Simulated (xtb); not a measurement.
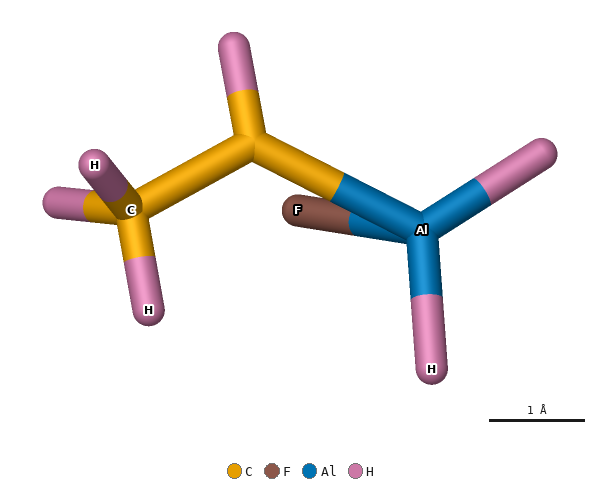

The input geometry (stick view, seen at a tilt). Sticks mark near contacts. Bond lengths as drawn: Al–C 2.02 Å, Al–F 1.80 Å, Al–H 1.54 Å, C–C 1.50 Å and C–H 1.09 Å.

**Single-point calculation, with input and output: C₂H₆AlF**

The run: single-point calculation of C₂H₆AlF. Method and program: GFN2-xTB, ALPB solvent dmso (xtb 6.7.1).

The geometry was optimised with GFN2-xTB.

Log
```
* xtb version 6.7.1
   ID    Z sym.   atoms
    1    6 c      1, 2
    2    9 f      3
    3   13 al     4
    4    1 h      5-10

           -------------------------------------------------
          |                Calculation Setup                |
           -------------------------------------------------

          program call               : xtb coord -c 0 --sp --alpb dmso
          coordinate file            : coord
          omp threads                :                     1

           -------------------------------------------------
          |                 G F N 2 - x T B                 |
           -------------------------------------------------

      * Hamiltonian:
        H0-scaling (s, p, d)           1.850000    2.230000    2.230000
        zeta-weighting                 0.500000
      * Dispersion:
        s8                             2.700000
        a1                             0.520000
        a2                             5.000000
        s9                             5.000000
      * Repulsion:
        kExp                           1.500000    1.000000
        rExp                           1.000000
      * Coulomb:
        alpha                          2.000000
        third order                    shell-resolved
        anisotropic                    true
        a3                             3.000000
        a5                             4.000000
        cn-shift                       1.200000
        cn-exp                         4.000000
        max-rad                        5.000000

      * Solvation model:               ALPB
        Solvent                        dmso
        Parameter file                 internal GFN2-xTB/ALPB
        Dielectric constant                4.6680E+01
        Reference state                gsolv [1 M gas/solution]
        Free energy shift                  7.1947E-03 Eh       4.5147E+00 kcal/mol
        Temperature                        2.9815E+02 K
        Density                            1.1000E+00 kg/L
        Solvent mass                       7.8130E+01 g/mol
        Interaction kernel             P16
        Born radius scaling (c1)           1.7927E+00
        Born radii integrator          GBOBC
        Born offset                        0.0000E+00 a0       0.0000E+00 AA
        H-bond correction              true
        Ion screening                  false
        Surface tension                    1.0000E-05 Eh       1.5569E+01 dyn/cm
        Grid points                               230 per atom

          ...................................................
          :                      SETUP                      :
          :.................................................:
          :  # basis functions                  28          :
          :  # atomic orbitals                  27          :
          :  # shells                           15          :
          :  # electrons                        24          :
          :  max. iterations                   250          :
          :  Hamiltonian                  GFN2-xTB          :
          :  restarted?                      false          :
          :  GBSA solvation                   true          :
          :  PC potential                    false          :
          :  electronic temp.          300.0000000     K    :
          :  accuracy                    1.0000000          :
          :  -> integral cutoff          0.2500000E+02      :
          :  -> integral neglect         0.1000000E-07      :
          :  -> SCF convergence          0.1000000E-05 Eh   :
          :  -> wf. convergence          0.1000000E-03 e    :
          :  Broyden damping             0.4000000          :
          :  net charge                          0          :
          :  unpaired electrons                  0          :
          ...................................................

 iter      E             dE          RMSdq      gap      omega  full diag
   1    -13.1781303 -0.131781E+02  0.111E+01    4.38       0.0  T
   2    -13.2308226 -0.526923E-01  0.720E+00    5.05       1.0  T
   3    -13.2430421 -0.122195E-01  0.447E+00    4.86       1.0  T
   4    -13.2493528 -0.631067E-02  0.124E+00    4.98       1.0  T
   5    -13.2519683 -0.261555E-02  0.544E-01    5.03       1.0  T
   6    -13.2530573 -0.108899E-02  0.185E-01    5.03       1.0  T
   7    -13.2530879 -0.305430E-04  0.781E-02    5.03       1.0  T
   8    -13.2530879 -0.860110E-07  0.372E-02    5.03       1.0  T
   9    -13.2530901 -0.218089E-05  0.584E-03    5.03       5.4  T
  10    -13.2530901 -0.183464E-07  0.621E-03    5.03       5.1  T
  11    -13.2530902 -0.536990E-07  0.120E-03    5.03      26.4  T
  12    -13.2530902 -0.134371E-08  0.290E-04    5.03     109.2  T
  13    -13.2530902 -0.193337E-09  0.114E-04    5.03     277.3  T

   *** convergence criteria satisfied after 13 iterations ***

         #    Occupation            Energy/Eh            Energy/eV
      -------------------------------------------------------------
         1        2.0000           -0.8333464             -22.6765
       ...           ...                  ...                  ...
         6        2.0000           -0.5319274             -14.4745
         7        2.0000           -0.4991559             -13.5827
         8        2.0000           -0.4912861             -13.3686
         9        2.0000           -0.4785832             -13.0229
        10        2.0000           -0.4643299             -12.6351
        11        2.0000           -0.4224694             -11.4960
        12        2.0000           -0.4021964             -10.9443 (HOMO)
        13                         -0.2173018              -5.9131 (LUMO)
        14                         -0.2002124              -5.4481
        15                         -0.1866243              -5.0783
        16                         -0.1546931              -4.2094
        17                         -0.1397187              -3.8019
       ...                                ...                  ...
        27                          1.0380681              28.2473
      -------------------------------------------------------------
                  HL-Gap            0.1848945 Eh            5.0312 eV
             Fermi-level           -0.3097491 Eh           -8.4287 eV

 SCC (total)                   0 d,  0 h,  0 min,  0.007 sec
 SCC setup                      ...        0 min,  0.000 sec (  3.740%)
 Dispersion                     ...        0 min,  0.000 sec (  0.673%)
 classical contributions        ...        0 min,  0.000 sec (  0.211%)
 integral evaluation            ...        0 min,  0.001 sec ( 15.127%)
 iterations                     ...        0 min,  0.004 sec ( 53.774%)
 molecular gradient             ...        0 min,  0.002 sec ( 24.993%)
 printout                       ...        0 min,  0.000 sec (  1.285%)

         :::::::::::::::::::::::::::::::::::::::::::::::::::::
         ::                     SUMMARY                     ::
         :::::::::::::::::::::::::::::::::::::::::::::::::::::
         :: total energy             -13.142978499585 Eh    ::
         :: total w/o Gsasa/hb       -13.134267911609 Eh    ::
         :: gradient norm              0.011498962650 Eh/a0 ::
         :: HOMO-LUMO gap              5.031236295853 eV    ::
         ::.................................................::
         :: SCC energy               -13.253088113887 Eh    ::
         :: -> isotropic ES            0.040718004436 Eh    ::
         :: -> anisotropic ES          0.000788221440 Eh    ::
         :: -> anisotropic XC          0.002782423724 Eh    ::
         :: -> dispersion             -0.004549004192 Eh    ::
         :: -> Gsolv                  -0.011628203004 Eh    ::
         ::    -> Gelec               -0.002917615028 Eh    ::
         ::    -> Gsasa               -0.012493616281 Eh    ::
         ::    -> Ghb                 -0.003411665744 Eh    ::
         ::    -> Gshift               0.007194694049 Eh    ::
         :: repulsion energy           0.110109614301 Eh    ::
         :: add. restraining           0.000000000000 Eh    ::
         :: total charge               0.000000000000 e     ::
         :::::::::::::::::::::::::::::::::::::::::::::::::::::

           -------------------------------------------------
          |                Property Printout                |
           -------------------------------------------------

    * Orbital Energies and Occupations

         #    Occupation            Energy/Eh            Energy/eV
      -------------------------------------------------------------
         1        2.0000           -0.8333464             -22.6765
         2        2.0000           -0.6298659             -17.1395
         3        2.0000           -0.5842291             -15.8977
         4        2.0000           -0.5553180             -15.1110
         5        2.0000           -0.5450642             -14.8320
         6        2.0000           -0.5319274             -14.4745
         7        2.0000           -0.4991559             -13.5827
         8        2.0000           -0.4912861             -13.3686
         9        2.0000           -0.4785832             -13.0229
        10        2.0000           -0.4643299             -12.6351
        11        2.0000           -0.4224694             -11.4960
        12        2.0000           -0.4021964             -10.9443 (HOMO)
        13                         -0.2173018              -5.9131 (LUMO)
        14                         -0.2002124              -5.4481
        15                         -0.1866243              -5.0783
        16                         -0.1546931              -4.2094
        17                         -0.1397187              -3.8019
        18                         -0.0918631              -2.4997
        19                          0.1355606               3.6888
        20                          0.1661275               4.5206
        21                          0.1743998               4.7457
        22                          0.2180644               5.9338
        23                          0.2390013               6.5036
       ...                                ...                  ...
        27                          1.0380681              28.2473
      -------------------------------------------------------------
                  HL-Gap            0.1848945 Eh            5.0312 eV
             Fermi-level           -0.3097491 Eh           -8.4287 eV

     #   Z          covCN         q      C6AA      α(0)
     1   6 c        3.755    -0.126    22.981     6.835
     2   6 c        3.424    -0.029    24.177     7.518
     3   9 f        1.359    -0.214    11.368     3.984
     4  13 al       3.271     0.409    92.479    19.596
     5   1 h        0.925     0.072     2.062     2.246
     6   1 h        0.925     0.076     2.017     2.221
     7   1 h        0.925     0.097     1.814     2.106
     8   1 h        0.924     0.093     1.851     2.128
     9   1 h        0.882    -0.189    10.022     4.956
    10   1 h        0.883    -0.190    10.102     4.975

 Mol. C6AA /au·bohr⁶  :       1161.142444
 Mol. C8AA /au·bohr⁸  :      39265.011153
 Mol. α(0) /au        :         56.565318

Wiberg/Mayer (AO) data.
largest (>0.10) Wiberg bond orders for each atom

 ---------------------------------------------------------------------------
     #   Z sym  total        # sym  WBO       # sym  WBO       # sym  WBO
 ---------------------------------------------------------------------------
     1   6 c    3.989 --     2 c    1.059     5 h    0.971     6 h    0.966
                             7 h    0.947
     2   6 c    3.453 --     1 c    1.059     8 h    0.946     4 al   0.775
                             3 f    0.584
     3   9 f    1.319 --     4 al   0.682     2 c    0.584
     4  13 al   3.304 --     9 h    0.881    10 h    0.879     2 c    0.775
                             3 f    0.682
     5   1 h    0.995 --     1 c    0.971
     6   1 h    0.994 --     1 c    0.966
     7   1 h    0.991 --     1 c    0.947
     8   1 h    0.991 --     2 c    0.946
     9   1 h    0.964 --     4 al   0.881
    10   1 h    0.964 --     4 al   0.879
 ---------------------------------------------------------------------------

Topologies differ in total number of bonds
Writing topology from bond orders to xtbtopo.mol

molecular dipole:
                 x           y           z       tot (Debye)
 q only:       -0.270       0.105      -1.259
   full:       -0.360      -0.147      -1.157       3.102
molecular quadrupole (traceless):
                xx          xy          yy          xz          yz          zz
 q only:        0.471       0.118       0.064      -1.197      -0.523      -0.535
  q+dip:        0.158      -0.840       0.316      -0.738       0.912      -0.475
   full:       -0.987       1.362       1.199      -1.901      -1.208      -0.211

           -------------------------------------------------
          | TOTAL ENERGY              -13.142978499585 Eh   |
          | GRADIENT NORM               0.011498962650 Eh/α |
          | HOMO-LUMO GAP               5.031236295853 eV   |
           -------------------------------------------------

------------------------------------------------------------------------
------------------------------------------------------------------------
 total:
 *  cpu-time:     0 d,  0 h,  0 min,  0.017 sec
 * ratio c/w:     1.000 speedup
 SCF:
 *  cpu-time:     0 d,  0 h,  0 min,  0.007 sec
 * ratio c/w:     1.000 speedup
```

Standard error
```
normal termination of xtb
```

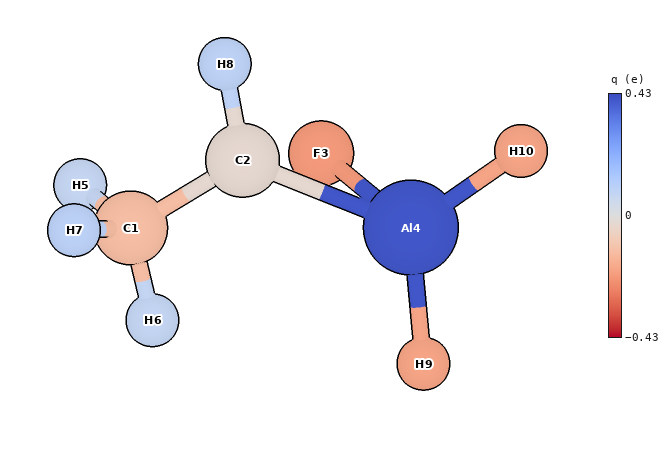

Mulliken charges, as the colour of each atom (ball-and-stick view, seen on its broad side; atoms are numbered from 1 in the order of the input). By element: C −0.13 to −0.03, F −0.21, Al +0.41 and H −0.19 to +0.10 e.

This output came from the following input.

The input (coord)
```
$coord
     -1.649390756096      0.039230714347     -2.130004801372  c
      0.803492650930     -0.467612729539     -0.816134918703  c
      0.012661165035     -2.033364207359      1.759146049414  f
      1.680873593332      0.792966876415      2.669880657916  al
     -2.697924193606     -1.680363367278     -2.562997748307  h
     -2.830205022330      1.292780539118     -1.000704469296  h
     -1.194155732674      0.988288968657     -3.899223091030  h
      1.876441349970     -1.961989251631     -1.759070460369  h
     -0.093239086989      2.771283361764      3.862146664465  h
      4.248520067906      0.162044015187      3.882820268269  h
$end
```

Launched with:
```bash
xtb coord -c 0 --sp --alpb dmso | tee run.log
```

Key numbers

| quantity | value |
| --- | --- |
| outcome | converged |
| electrons treated | 24 |
| total energy | −13.142978 hartree |
| dispersion energy | −0.004549 hartree |
| solvation energy | −0.011628 hartree |
| basis functions | 28 |
| HOMO | −10.94 eV |
| LUMO | −5.91 eV |
| dipole moment | 3.10 D |
| hardware | 1 thread of Intel Xeon @ 2.50GHz (Skylake/Cascade Lake), 128 GiB of memory available, shared host |
| peak memory | 0.073 GiB |
